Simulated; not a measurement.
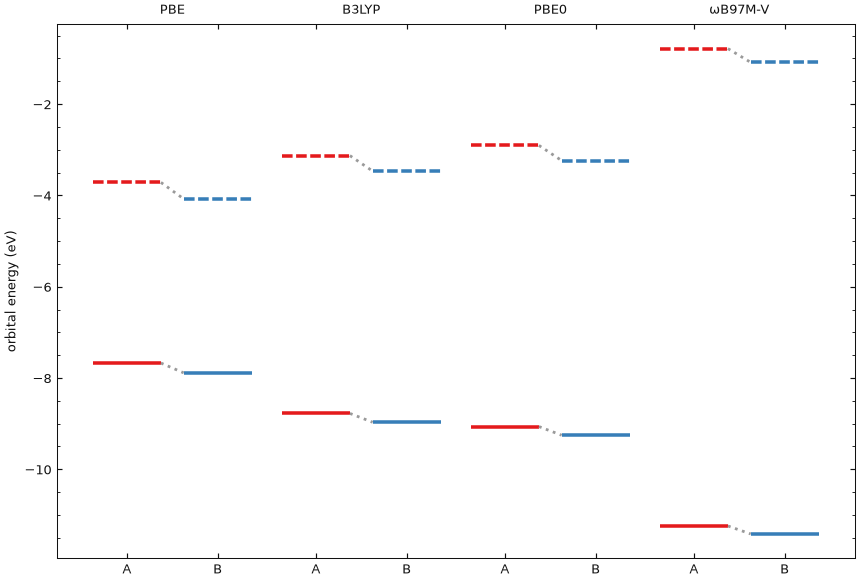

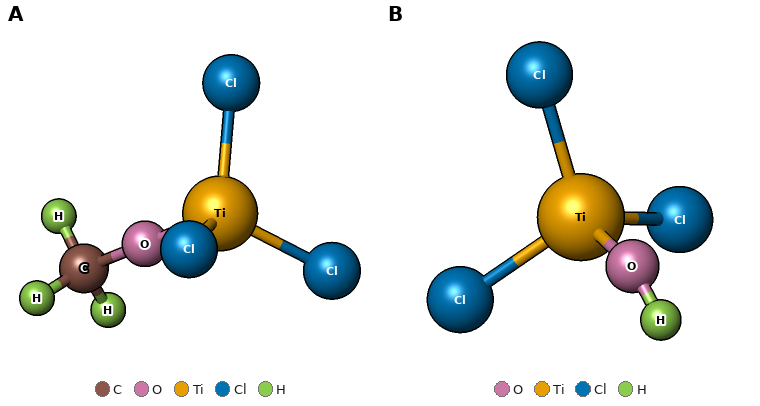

One change: A, CH₃Cl₃OTi (SMILES C[O][Ti]([Cl])([Cl])[Cl]), becomes B, TiHOCl₃ (SMILES [OH][Ti]([Cl])([Cl])[Cl]). CH₃ on O is replaced by H. HOMO (solid) and LUMO (dashed) computed in def2-TZVPP at PBE0-D4/def2-TZVP geometries, both minima by their frequencies, gas phase.

Question: What does the change do to HOMO and LUMO?

Answer: PBE: the HOMO falls by 0.21 eV, the LUMO falls by 0.36 eV, and the separation goes from 3.96 to 3.81 eV. B3LYP: the HOMO falls by 0.19 eV, the LUMO falls by 0.34 eV, and the separation goes from 5.65 to 5.50 eV. PBE0: the HOMO falls by 0.19 eV, the LUMO falls by 0.33 eV, and the separation goes from 6.16 to 6.02 eV. ωB97M-V: the HOMO falls by 0.17 eV, the LUMO falls by 0.30 eV, and the separation goes from 10.46 to 10.33 eV.

Question: Do the functionals agree on the effect?

Answer: They agree on the direction for both levels; the HOMO shift lies between −0.21 and −0.17 eV and the LUMO shift between −0.36 and −0.30 eV, while the separations themselves differ by up to 6.5 eV between functionals.
